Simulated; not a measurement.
# Metal on semiconductor: SiC/AlN/TiC, part 3 of 5

Is SiC/AlN/TiC a contact for electrons or for holes? The semiconductor is SiC zinc blende(111), undoped, with its far face capped by hydrogen, and the metal is TiC rock salt(111), with AlN wurtzite(0001) between them (whole bilayers). After relaxation the nearest pair at the metal is C–N at 2.32 Å, along the normal. The common net has a side of 3.097 Å, which strains the semiconductor by +0.0 %, the layer between by -1.1 % and the metal by +1.1 %, against typed lattice constants near PBE's. The first steps treat the bulk crystals alone.

PBE DFT, plane waves, PAW files (the session's first sound run).

So far. Step 2 (Layer spacing of the electrode, electrode SiC zinc …): Little changed from the start: no atom moved by 0.005 Å and no cell edge by 0.1 %.

## 4. Relaxation

System of this step: SiC/AlN/TiC. The cell holds 20 atoms: 6 C, 3 Si, 4 N, 4 Al, 2 Ti and 1 H. Its edges and angles: a = 3.097 Å, b = 3.097 Å, c = 37.802 Å, α = 90.0°, β = 90.0°, γ = 120.0°. Vacuum lies along c.

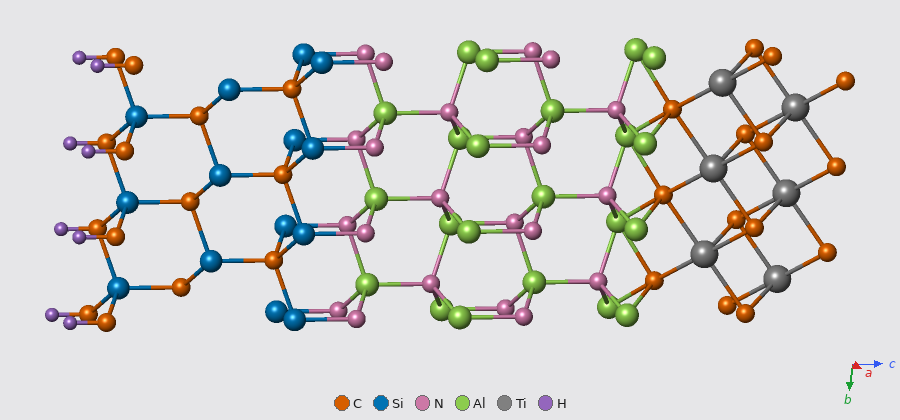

The cell of this step (carbon orange, silicon blue, nitrogen pink, aluminium green, titanium grey, hydrogen purple). Bonds to atoms that aren't drawn are left out. 1×3×1 cells are drawn. Some periodic images of atoms are drawn too.

The bonds at the contact set its dipole, and with it the barrier heights, so the interface is relaxed first in a short slab. The dipole correction removes the field between the unlike outer faces.

Contents of input.yaml:

```yaml
crystal:
  lattice:
    - [3.097, 0.0, 0.0]
    - [-1.5485, 2.6820806755, 0.0]
    - [0.0, 0.0, 37.8018404861]
  atoms:
    - { symbol: C, position: [0.0, 0.0, 0.2116299074] }
    - { symbol: Si, position: [0.33333333, 0.66666667, 0.228354405] }
    - { symbol: C, position: [0.33333333, 0.66666667, 0.2785278979] }
    - { symbol: Si, position: [0.66666667, 0.33333333, 0.2952523955] }
    - { symbol: C, position: [0.66666667, 0.33333333, 0.3454258884] }
    - { symbol: Si, position: [0.0, 0.0, 0.362150386] }
    - { symbol: "N", position: [0.0, 0.0, 0.4116188769] }
    - { symbol: Al, position: [0.33333333, 0.66666667, 0.427404662] }
    - { symbol: "N", position: [0.33333333, 0.66666667, 0.4785077968] }
    - { symbol: Al, position: [0.0, 0.0, 0.4942935819] }
    - { symbol: "N", position: [0.0, 0.0, 0.5453967167] }
    - { symbol: Al, position: [0.33333333, 0.66666667, 0.5611825018] }
    - { symbol: "N", position: [0.33333333, 0.66666667, 0.6122856366] }
    - { symbol: Al, position: [0.0, 0.0, 0.6280714217] }
    - { symbol: C, position: [0.33333333, 0.66666667, 0.657170534] }
    - { symbol: Ti, position: [0.66666667, 0.33333333, 0.6899704237] }
    - { symbol: C, position: [0.0, 0.0, 0.7227703133] }
    - { symbol: Ti, position: [0.33333333, 0.66666667, 0.755570203] }
    - { symbol: C, position: [0.66666667, 0.33333333, 0.7883700926] }
    - { symbol: H, position: [0.0, 0.0, 0.1825307951] }
kpoints:
  mp_grid: { grid: [8, 8, 1] }
scf:
  occupations: { method: fermi_dirac, width: 0.1 }
  max_iter: 150
hamiltonian:
  xc: pbe
efield:
  axis: 3
  dipole_correction: true
relax:
  f_tol: 0.04
  max_steps: 60
output:
  forces: true
```

Launch:

```bash
$ dft run input.yaml --threads 4 --pin off --max-ram 12288MiB --backend cpu --events-out ev --progress --plain --runs-dir out
```

Numbers of over 12 decimals in the logs are rounded to 6 here.

What it wrote:

```text
[...]
Crystal: 20 atoms, lattice volume = 313.997 Å³
Basis set: ecut = 420 eV, 6091 PW (Γ), exchange–correlation on 48×48×512 points (8 copies of the dense FFT grid, shifted against one another)
Bands: 67, of which v1, the nominal top of the filled ones, is band 47 counted from 1 (46 counted from 0)
Symmetry: 6 space group operations
[...]
k-points: 10 of 64 (time reversal used)
[...]
SCF iter   1: F=—  HF=-12122.283176 eV  |F-HF|=—  |Δ(HF+E_count)|=         —  Δρ=7.91e-3  dr2=4.01e0  ethr=1.77e-3  p=-0.227 e·Å  D=-1.31e-1 V/Å  ΔV_dip=4.95 eV  dr2_dipole=2.49e-2  V_vac-E_F(+/−)=6.67/1.73 eV  ⟨swp⟩=11.3  Hψ=4300  notcnv=0  defer=12
efield: sawtooth ramp at fractional position 0.9355 (placed from the atoms, in the widest stretch of the axis that holds none; the zero of the levels goes with the place), width 0.1000; the density the first Hamiltonian is built on has a dipole p = -0.227 e·Å; the dipole correction subtracts the counter field D = -1.31e-1 V/Å, which shifts the + side's vacuum level by +4.95 eV against the − side's; the planar-averaged density in the ramp window peaks in size at 7.9e-5 e/Å³
[...]
SCF iter   2: F=—  HF=-12122.153275 eV  |F-HF|=—  |Δ(HF+E_count)|=   1.30e-1  Δρ=4.74e-3  dr2=7.28e-1  ethr=1.77e-3  p=-0.200 e·Å  D=-1.15e-1 V/Å  ΔV_dip=4.36 eV  dr2_dipole=3.33e-1  V_vac-E_F(+/−)=6.81/2.45 eV  ⟨swp⟩=3.1  Hψ=1019  notcnv=0  defer=52
[...]
SCF iter   8: F=-12122.118060 eV  HF=-12122.118070 eV  |F-HF|=9.63e-6  |Δ(HF+E_count)|=   5.21e-6  Δρ=5.01e-5  dr2=1.33e-5  ethr=4.30e-8  p=-0.208 e·Å  D=-1.20e-1 V/Å  ΔV_dip=4.54 eV  dr2_dipole=4.93e-7  V_vac-E_F(+/−)=6.75/2.22 eV  ⟨swp⟩=4.9  Hψ=2035  notcnv=0
SCF 1 converged in 8 iterations: F = -12122.118060 eV  dr2 = 1.33e-5
[...]
relax step   1: F+E_penalty+E_count = -12122.11806021 eV  Δ(F+E_penalty+E_count) = +0.000e0 eV  max|allowed force component| = 3.433e0 eV/Å  Δτ_max = 0.0000 Å  (8 SCF iters, dr2 threshold 4.00e-5 eV, accepted)
[...]
SCF iter   1: F=—  HF=-12122.540499 eV  |F-HF|=—  |Δ(HF+E_count)|=         —  Δρ=8.13e-3  dr2=1.00e0  ethr=1.11e-3  p=-0.208 e·Å  D=-1.20e-1 V/Å  ΔV_dip=4.54 eV  dr2_dipole=7.90e-1  V_vac-E_F(+/−)=6.96/2.42 eV  ⟨swp⟩=1.1  Hψ=2427  notcnv=0  defer=44
efield: sawtooth ramp at fractional position 0.9355 (handed on by an earlier solve), width 0.1000; the density the first Hamiltonian is built on has a dipole p = -0.208 e·Å; the dipole correction subtracts the counter field D = -1.20e-1 V/Å, which shifts the + side's vacuum level by +4.54 eV against the − side's; the planar-averaged density in the ramp window peaks in size at 3.1e-6 e/Å³
[...]
SCF iter   2: F=—  HF=-12122.540489 eV  |F-HF|=—  |Δ(HF+E_count)|=   9.55e-6  Δρ=5.20e-3  dr2=4.19e-1  ethr=1.08e-3  p=-0.276 e·Å  D=-1.59e-1 V/Å  ΔV_dip=6.01 eV  dr2_dipole=1.03e-2  V_vac-E_F(+/−)=6.80/0.79 eV  ⟨swp⟩=4.3  Hψ=1773  notcnv=0  defer=56
[...]
SCF iter   7: F=-12122.466822 eV  HF=-12122.466834 eV  |F-HF|=1.22e-5  |Δ(HF+E_count)|=   1.22e-6  Δρ=4.94e-5  dr2=1.61e-5  ethr=1.08e-7  p=-0.219 e·Å  D=-1.26e-1 V/Å  ΔV_dip=4.78 eV  dr2_dipole=4.60e-7  V_vac-E_F(+/−)=6.79/2.01 eV  ⟨swp⟩=3.7  Hψ=2495  notcnv=0
SCF 2 converged in 7 iterations: F = -12122.466822 eV  dr2 = 1.61e-5
relax step   2: F+E_penalty+E_count = -12122.46682211 eV  Δ(F+E_penalty+E_count) = -3.488e-1 eV  max|allowed force component| = 2.386e0 eV/Å  Δτ_max = 0.0781 Å  (7 SCF iters, dr2 threshold 1.00e-4 eV, accepted)
[...]
SCF iter   8: F=-12122.677162 eV  HF=-12122.677191 eV  |F-HF|=2.94e-5  |Δ(HF+E_count)|=   9.93e-7  Δρ=5.72e-5  dr2=2.31e-5  ethr=1.08e-7  p=-0.227 e·Å  D=-1.31e-1 V/Å  ΔV_dip=4.96 eV  dr2_dipole=1.48e-5  V_vac-E_F(+/−)=6.86/1.91 eV  ⟨swp⟩=3.2  Hψ=2513  notcnv=0
SCF 3 converged in 8 iterations: F = -12122.677162 eV  dr2 = 2.31e-5
relax step   3: F+E_penalty+E_count = -12122.67716179 eV  Δ(F+E_penalty+E_count) = -2.103e-1 eV  max|allowed force component| = 9.325e-1 eV/Å  Δτ_max = 0.1173 Å  (8 SCF iters, dr2 threshold 1.00e-4 eV, accepted)
[...]
relax step   4: F+E_penalty+E_count = -12122.77395243 eV  Δ(F+E_penalty+E_count) = -9.679e-2 eV  max|allowed force component| = 7.424e-1 eV/Å  Δτ_max = 0.1512 Å  (8 SCF iters, dr2 threshold 1.00e-4 eV, accepted)
[...]
relax step   5: F+E_penalty+E_count = -12122.92193604 eV  Δ(F+E_penalty+E_count) = -1.480e-1 eV  max|allowed force component| = 5.856e-1 eV/Å  Δτ_max = 0.1934 Å  (8 SCF iters, dr2 threshold 8.42e-5 eV, accepted)
[...]
relax step   6: F+E_penalty+E_count = -12122.92802302 eV  Δ(F+E_penalty+E_count) = -6.087e-3 eV  max|allowed force component| = 6.665e-1 eV/Å  Δτ_max = 0.1935 Å  (8 SCF iters, dr2 threshold 1.00e-4 eV, accepted)
[...]
relax step   7: F+E_penalty+E_count = -12122.96461792 eV  Δ(F+E_penalty+E_count) = -3.659e-2 eV  max|allowed force component| = 3.538e-1 eV/Å  Δτ_max = 0.1149 Å  (7 SCF iters, dr2 threshold 1.00e-4 eV, accepted)
[...]
relax step   8: F+E_penalty+E_count = -12122.97025879 eV  Δ(F+E_penalty+E_count) = -5.641e-3 eV  max|allowed force component| = 2.035e-1 eV/Å  Δτ_max = 0.0139 Å  (5 SCF iters, dr2 threshold 3.53e-5 eV, accepted)
[...]
relax step   9: F+E_penalty+E_count = -12122.97153549 eV  Δ(F+E_penalty+E_count) = -1.277e-3 eV  max|allowed force component| = 2.048e-2 eV/Å  Δτ_max = 0.0089 Å  (5 SCF iters, dr2 threshold 1.17e-5 eV, accepted)
[...]
SCF iter   5: F=-12122.971543 eV  HF=-12122.971543 eV  |F-HF|=1.26e-8  |Δ(HF+E_count)|=   4.17e-8  Δρ=2.09e-6  dr2=2.26e-8  ethr=1.08e-10  p=-0.219 e·Å  D=-1.26e-1 V/Å  ΔV_dip=4.76 eV  dr2_dipole=3.12e-9  V_vac-E_F(+/−)=6.72/1.95 eV  ⟨swp⟩=5.2  Hψ=2327  notcnv=0
SCF 10 converged in 5 iterations: F = -12122.971543 eV  dr2 = 2.26e-8
relax step  10: F+E_penalty+E_count = -12122.97154276 eV  Δ(F+E_penalty+E_count) = -7.272e-6 eV  max|allowed force component| = 2.134e-2 eV/Å  Δτ_max = 0.0000 Å  (5 SCF iters, accepted)
SCF converged after 5 iterations
Free energy (F): -12122.971543 eV
[...]
Internal energy: -12122.842458 eV  (E = F + TS)
E sigma→0 (E₀):  -12122.907000 eV
Entropy (-TS):   -0.129085 eV (-6.454 meV/atom)
Fermi energy:    5.415320 eV
Dipole field:    D = -0.125992 V/Å  (p = -0.218629 e·Å, saw-weighted, corrected)
Work function:   Φ+ = 6.7170 eV   Φ− = 1.9542 eV
Levels:          The Fermi level and band energies are counted from a zero that moves with the ramp; work functions are not
[...]
--- Forces (eV/Å), atoms counted from 1 ---
  atom   1  C     -0.00000000     0.00000000    -0.00699643
  atom   2  Si     0.00000000    -0.00000000     0.00621916
  atom   3  C     -0.00000000     0.00000000    -0.00076796
  atom   4  Si     0.00000000    -0.00000000     0.00275463
  atom   5  C     -0.00000000     0.00000000    -0.01466532
  atom   6  Si     0.00000000    -0.00000000     0.01222748
  atom   7  N     -0.00000000     0.00000000    -0.00189987
  atom   8  Al     0.00000000    -0.00000000    -0.00537235
  atom   9  N     -0.00000000    -0.00000000    -0.00159799
  atom  10  Al    -0.00000000     0.00000000     0.00434788
  atom  11  N      0.00000000    -0.00000000    -0.00018739
  atom  12  Al     0.00000000    -0.00000000    -0.02134255
  atom  13  N      0.00000000    -0.00000000     0.02097837
  atom  14  Al    -0.00000000     0.00000000     0.00153894
  atom  15  C      0.00000000    -0.00000000     0.00437305
  atom  16  Ti     0.00000000    -0.00000000     0.00013812
  atom  17  C      0.00000000     0.00000000    -0.00359979
  atom  18  Ti    -0.00000000     0.00000000    -0.00209789
  atom  19  C     -0.00000000     0.00000000     0.00303274
  atom  20  H      0.00000000    -0.00000000     0.00296445
  max |Σ_I F_I| component: 4.73e-5 eV/Å
--- Relaxed structure (10 steps of the walk, 10 accepted, 0 SCFs on fresh bases) ---
  F+E_penalty+E_count = -12122.97154276 eV   max|allowed force component| = 2.134e-2 eV/Å
  atoms:
    - { symbol: C, position: [3.70074342231037e-17, -4.2188475233540944e-17, 0.209613] }
    - { symbol: Si, position: [0.333333, 0.666667, 0.225323] }
    - { symbol: C, position: [0.333333, 0.666667, 0.275542] }
    - { symbol: Si, position: [0.666667, 0.333333, 0.291909] }
    - { symbol: C, position: [0.666667, 0.333333, 0.342486] }
    - { symbol: Si, position: [3.700743422310354e-17, -4.218847523354121e-17, 0.358119] }
    - { symbol: N, position: [3.700743422310357e-17, -4.2188475233541055e-17, 0.405903] }
    - { symbol: Al, position: [0.333333, 0.666667, 0.424179] }
    - { symbol: N, position: [0.333333, 0.666667, 0.473286] }
    - { symbol: Al, position: [3.7007434223103535e-17, -4.2188475233541055e-17, 0.491644] }
    - { symbol: N, position: [3.700743422310366e-17, -4.218847523354135e-17, 0.540773] }
    - { symbol: Al, position: [0.333333, 0.666667, 0.559079] }
    - { symbol: N, position: [0.333333, 0.666667, 0.608124] }
    - { symbol: Al, position: [3.7007434223103695e-17, -4.218847523354135e-17, 0.630205] }
    - { symbol: C, position: [0.333333, 0.666667, 0.669600] }
    - { symbol: Ti, position: [0.666667, 0.333333, 0.698314] }
    - { symbol: C, position: [3.700743422310323e-17, -4.2188475233541653e-17, 0.732879] }
    - { symbol: Ti, position: [0.333333, 0.666667, 0.765083] }
    - { symbol: C, position: [0.666667, 0.333333, 0.794072] }
    - { symbol: H, position: [3.7007434223103775e-17, -4.218847523354092e-17, 0.180352] }
```

The job ended after 26 s (4 threads of Intel Xeon Platinum 8559C (Emerald Rapids), shared host; peak memory 0.9 GiB; 96 s of CPU time).

This run has no spin polarisation although its electron count is odd.

The steps of the relaxation:

```csv
step,energy less that of the first step (eV),largest force component (eV/Å)
1,0.0000,3.4335
2,-0.3488,2.3863
3,-0.5591,0.9325
4,-0.6559,0.7424
5,-0.8039,0.5856
6,-0.8100,0.6665
7,-0.8466,0.3538
8,-0.8522,0.2035
9,-0.8535,0.0205
10,-0.8535,0.0213
```

Forces are held to the 6 operations that the run works with; a distortion that breaks them can't arise in this run.

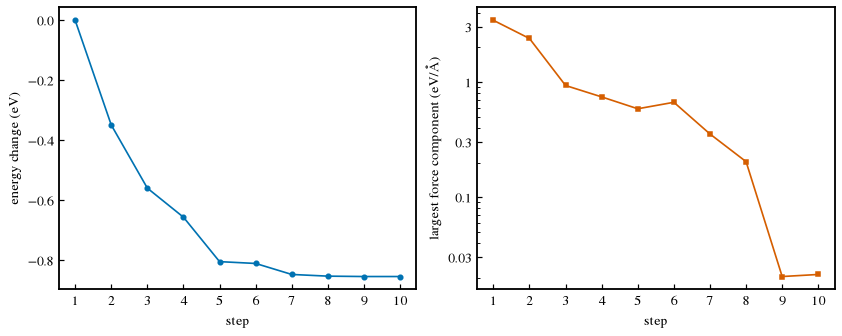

Energy and largest force along the relaxation.

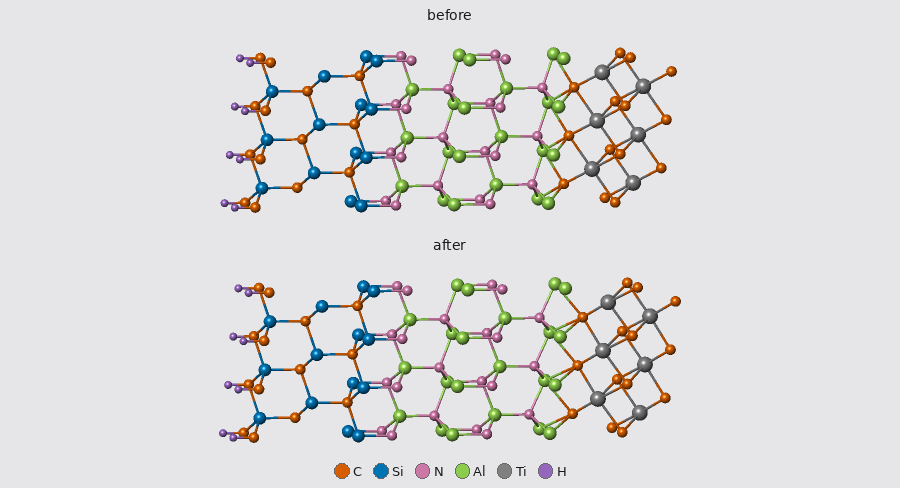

Before and after, at one scale. Bonds to atoms that aren't drawn are left out.

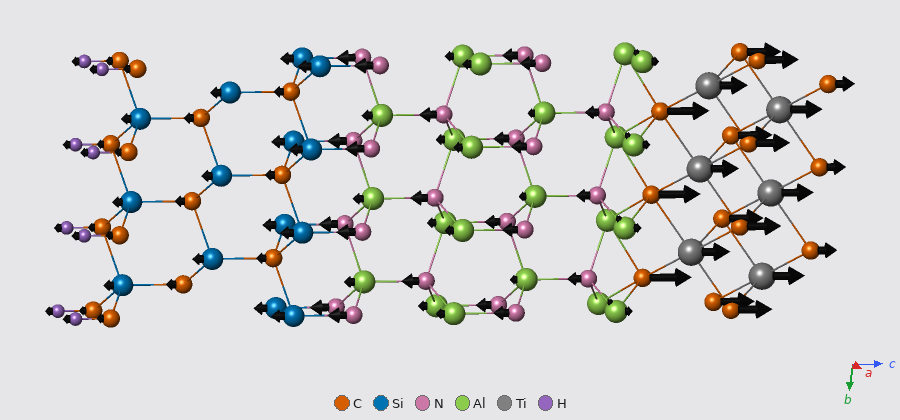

Displacements in the relaxation, exaggerated; the longest in the cell stands for 0.47 Å. Bonds to atoms that aren't drawn are left out. 1×3×1 cells are drawn. Some periodic images of atoms are drawn too.

The atoms that moved most (Å):

```csv
atom,dx,dy,dz,length
C15,0.000,0.000,0.470,0.470
C17,0.000,0.000,0.382,0.382
Ti18,0.000,0.000,0.360,0.360
Ti16,0.000,0.000,0.315,0.315
N7,0.000,0.000,-0.216,0.216
C19,0.000,0.000,0.216,0.216
N9,0.000,0.000,-0.197,0.197
N11,0.000,0.000,-0.175,0.175
```

Final coordinates:

```cif
data_structure
_symmetry_space_group_name_H-M 'P 1'
_symmetry_Int_Tables_number 1
_cell_length_a 3.0970
_cell_length_b 3.0970
_cell_length_c 37.8018
_cell_angle_alpha 90.000
_cell_angle_beta 90.000
_cell_angle_gamma 120.000
_cell_volume 314.00
loop_
_atom_site_label
_atom_site_type_symbol
_atom_site_fract_x
_atom_site_fract_y
_atom_site_fract_z
_atom_site_occupancy
C1 C 0.00000 0.00000 0.20961 1
Si2 Si 0.33333 0.66667 0.22532 1
C3 C 0.33333 0.66667 0.27554 1
Si4 Si 0.66667 0.33333 0.29191 1
C5 C 0.66667 0.33333 0.34249 1
Si6 Si 0.00000 0.00000 0.35812 1
N7 N 0.00000 0.00000 0.40590 1
Al8 Al 0.33333 0.66667 0.42418 1
N9 N 0.33333 0.66667 0.47329 1
Al10 Al 0.00000 0.00000 0.49164 1
N11 N 0.00000 0.00000 0.54077 1
Al12 Al 0.33333 0.66667 0.55908 1
N13 N 0.33333 0.66667 0.60812 1
Al14 Al 0.00000 0.00000 0.63021 1
C15 C 0.33333 0.66667 0.66960 1
Ti16 Ti 0.66667 0.33333 0.69831 1
C17 C 0.00000 0.00000 0.73288 1
Ti18 Ti 0.33333 0.66667 0.76508 1
C19 C 0.66667 0.33333 0.79407 1
H20 H 0.00000 0.00000 0.18035 1
```

This step gave:

```
free energy               : -12122.9715 eV
Fermi energy              : 5.415 eV
work function, upper face : 6.717 eV
work function, lower face : 1.954 eV
dipole moment             : -0.2186 e·Å
dipole field              : -0.1260 V/Å
```

The largest force component on a free atom ends at 0.021 eV/Å. The work functions of the outer faces are 1.95 and 6.72 eV.

(Part 3 of 5 ends here.)

[Logs are printed without paths, hosts, clocks, repeated set-up lines and the standing remarks that a program may print on its own settings, such as how far it seeks lower states.]

[Hosts, paths, dates, database ids (printed as entryN), source tags and the programs' standing remarks are cut or masked in the printed files.]
